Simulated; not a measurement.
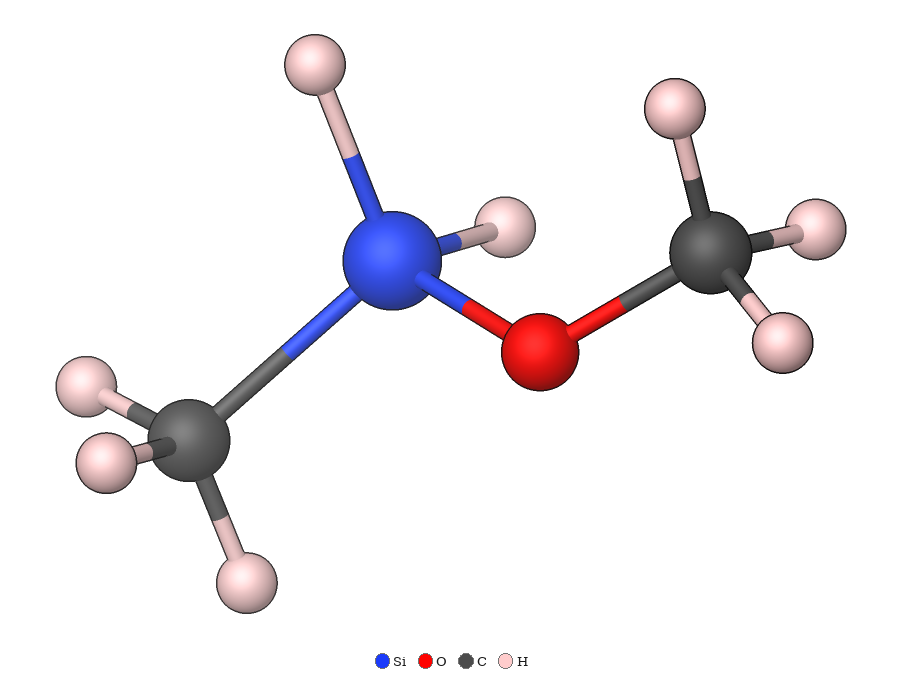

Starting geometry of the run.

The calculation was set up as follows.

```yaml
crystal:
  periodic: [false, false, false]
  atoms:
    - {symbol: Si, position_ang: [-0.199841, 0.667384, 0.031814]}
    - {symbol: O, position_ang: [0.233281, -0.915916, 0.154636]}
    - {symbol: C, position_ang: [0.189024, -1.618784, 1.372153]}
    - {symbol: H, position_ang: [-0.827529, -1.650495, 1.782582]}
    - {symbol: H, position_ang: [0.651820, 1.495339, 0.936677]}
    - {symbol: H, position_ang: [-1.615023, 0.839533, 0.476018]}
    - {symbol: C, position_ang: [0.016109, 1.168990, -1.741048]}
    - {symbol: H, position_ang: [0.851542, -1.168914, 2.121431]}
    - {symbol: H, position_ang: [0.519377, -2.643307, 1.190956]}
    - {symbol: H, position_ang: [-0.256771, 2.218882, -1.875759]}
    - {symbol: H, position_ang: [-0.616689, 0.564607, -2.394452]}
    - {symbol: H, position_ang: [1.054499, 1.042683, -2.054907]}
basis:
  gaussian: {orbitals: def2-SVP}
hamiltonian: {xc: pbe0, dispersion: d4}
neb:
  images: 5
  climbing: true
  max_iterations: 40
  initial_path: idpp
  final_atoms:
    - {symbol: Si, position_ang: [-0.893874, 0.937727, 0.215589]}
    - {symbol: O, position_ang: [1.262319, -1.590228, 0.096308]}
    - {symbol: C, position_ang: [1.231229, -1.973391, 1.229427]}
    - {symbol: H, position_ang: [-1.561326, -0.362080, 0.500357]}
    - {symbol: H, position_ang: [0.224626, 1.103952, 1.184488]}
    - {symbol: H, position_ang: [-1.884026, 2.016947, 0.492495]}
    - {symbol: C, position_ang: [-0.295236, 1.033175, -1.550069]}
    - {symbol: H, position_ang: [0.611227, -1.473693, 1.999161]}
    - {symbol: H, position_ang: [1.821874, -2.848232, 1.565475]}
    - {symbol: H, position_ang: [0.185011, 1.994819, -1.744762]}
    - {symbol: H, position_ang: [-1.128702, 0.923365, -2.247775]}
    - {symbol: H, position_ang: [0.426678, 0.237638, -1.740593]}
```

It was started with:

```sh
dft run in.yaml --threads 4 --pin off --events-out ev --progress --plain --max-ram 9574MiB
```

What the program printed (its end):

```
mean field -12114.18741272 eV, -445.1881761263 hartree, gradient 1.7e-5 eV, S^2 0.000000; 0 other end points of the search recorded, 0 dependent functions left out
the calculation of the forces begins
reference -12114.18743920 eV, -445.1881770994 hartree; 21, 21 occupied and 79, 79 virtual orbitals, 1076 factors
these checks for a lower state are left out or cut short: starts, cluster_reference, orbital_swaps, neighbouring_geometries, increment
1076 factors; integrals over basis functions are off by at most 7.7e-4 eV
mean field -12114.26461130 eV, -445.1910131219 hartree, gradient 2.0e-5 eV, S^2 0.000000; 0 other end points of the search recorded, 0 dependent functions left out
the calculation of the forces begins
reference -12114.26463904 eV, -445.1910141413 hartree; 21, 21 occupied and 79, 79 virtual orbitals, 1076 factors
NEB iter  40: max|band force component| = 6.211e-2 eV/Å  barrier→ = 3.2554 eV  barrier← = 1.4316 eV  CI = image 3  Δτ_max = 0.0241 Å  (128 SCF iters)
Error: NEB band did not converge after 40 iterations: max|band force component| = 6.21e-2 eV/Å (threshold 5.0e-2); raise `neb.max_iterations` in a new run, which can start from the last band evaluated (`neb.initial_path`, with `crystal.atoms` and `neb.final_atoms` set to its first and last images), add images, or start from endpoints closer to local minima. Where this run's directory can be resumed (`checkpoint.write`), a resume goes on for up to `neb.max_iterations` more; to start a new run from the last band, take its images' positions from the `neb_iteration` event of iteration 40 (`data.images[].positions_ang`), in the event stream of the run that computed that iteration (not this run's, if it was resumed behind it). With `checkpoint.write`, `steps/00-neb/state/checkpoint.json` in the run directory holds the last saved band, under `neb.evaluated.images[].positions_ang` (a band under a hybrid functional on support functions is neither saved nor resumed: `neb.initial_path` says where its path is): check the last entry of `neb.iterations` there, which is earlier than 40 if that iteration was not saved or its write failed. If the band's step has no `state` directory and holds `state.next`, a write was cut short, and the file is under `state.next` instead (behind a loss of power it can be under `state.prev`)
a run's events are kept only if it was started with --events-out <file>, and are in that file
```

The run did not converge.

Time and hardware: the run behind this (12 atoms in its input) lasted 3.9 min of wall time on 4 threads of Arm Neoverse V1. The host was shared, so the time is rough. The program was a development build.
